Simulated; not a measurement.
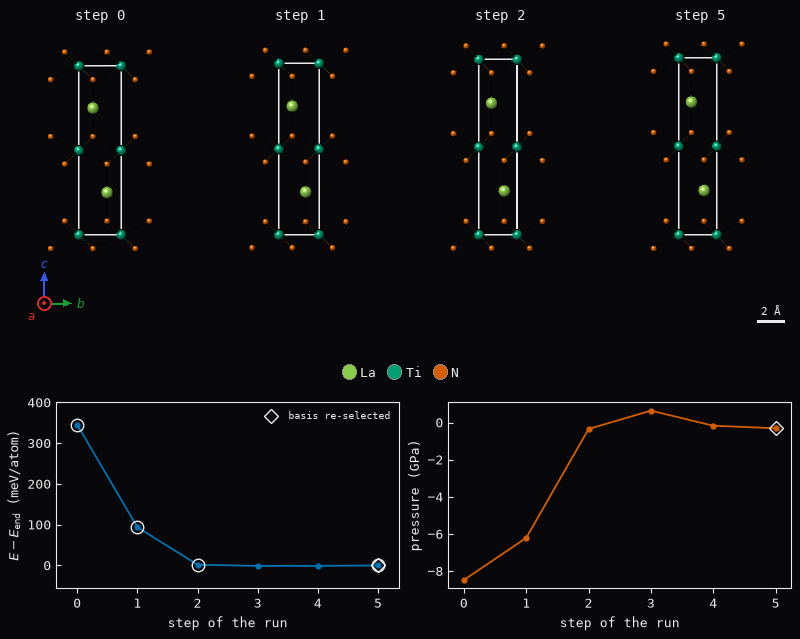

Frames of a relaxation of a crystal of LaTiN2 (a generated structure, set up in P6_3/mmc) (coarse preliminary run), marked on the history of the run. Style: ball-and-stick. Shown: the cell of the calculation, along the a axis.

Level of theory: DFT PBE, scalar-relativistic, plane waves, PAW.

The input:
```yaml
crystal:
  lattice:
    - [3.62605615, 0.0, 0.0]
    - [-1.81302808, 3.14025675, 0.0]
    - [0.0, 0.0, 12.53580211]
  atoms:
    - { symbol: La, position: [0.33333333, 0.66666667, 0.25] }
    - { symbol: La, position: [0.66666667, 0.33333333, 0.75] }
    - { symbol: Ti, position: [0.0, 0.0, 0.0], spin: 1.0 }
    - { symbol: Ti, position: [0.0, 0.0, 0.5], spin: -1.0 }
    - { symbol: "N", position: [0.33333333, 0.66666667, 0.0816] }
    - { symbol: "N", position: [0.66666667, 0.33333333, 0.5816] }
    - { symbol: "N", position: [0.33333333, 0.66666667, 0.4184] }
    - { symbol: "N", position: [0.66666667, 0.33333333, 0.9184] }
basis:
  ecutwfc: 420
kpoints:
  mp_grid: { grid: [6, 6, 2] }
hamiltonian:
  xc: pbe
scf:
  occupations: { method: gaussian, width: 0.1 }
  lower_state_search: "off"
output:
  forces: true
  stress: true
  eigenvalues: true
  populations: true
magnetization:
  spin_polarized: true
relax:
  adjacent_minimum: "off"
  f_tol: 0.04
  max_steps: 70
  cell: { stress_tol: 0.4 }
```

Command:
```bash
dft run input.yaml --threads 1 --pin off --max-ram 2560MiB --backend cpu --events-out ev --progress --plain --runs-dir out
```

### Describe the path.

The largest moves relative to the cell, 0.057 Å, are those of N5, N6, N7 and N8. N7 goes along +c. La and Ti stay in place. Cell: a = b 3.626 → 3.246 Å (−10.5 %), c 12.536 → 13.139 Å (+4.8 %). Volume −16.0 %. Near-neighbour distances that change, for instance: La1–La1 3.626 → 3.246 Å, Ti3–N5 2.330 → 2.131 Å, La1–N5 2.111 → 2.270 Å. Bond angles that change, for instance: N6–Ti4–N6 102.2° → 99.2°, N6–Ti4–N7 77.8° → 80.8°, Ti4–N6–Ti4 102.2° → 99.2°. The space group stays P6_3/mmc (No. 194). The energy falls by 345 meV per atom in 4 accepted moves (5 points after the start). Largest force component: 2.6 eV/Å at the start, 0.019 eV/Å at the end. Pressure: −8.48 GPa at the start and −0.31 GPa at the end. The SCF was repeated once at an unchanged geometry on a basis and grid sized afresh for the cell, which shifted the energy by 1.2 meV per atom at most. The program noted that the starting moments weren't kept. The run may lie on a higher electronic state than the lowest, so the end point isn't shown to be the ground-state structure. From step 0 to 1: N atoms move most (0.07 Å), volume −8.2 %, energy −252 meV per atom. From step 1 to 2: volume −7.9 %, energy −92.1 meV per atom. From step 2 to 5: volume −0.7 %, energy −1.6 meV per atom.

Timing: the PBE cell relaxation behind this (8 atoms in its input) took 4 min on one thread of Intel Xeon at 2.5 GHz (Skylake/Cascade Lake), with a peak memory of 0.57 GiB. The host was shared with other jobs. The program was a development build.
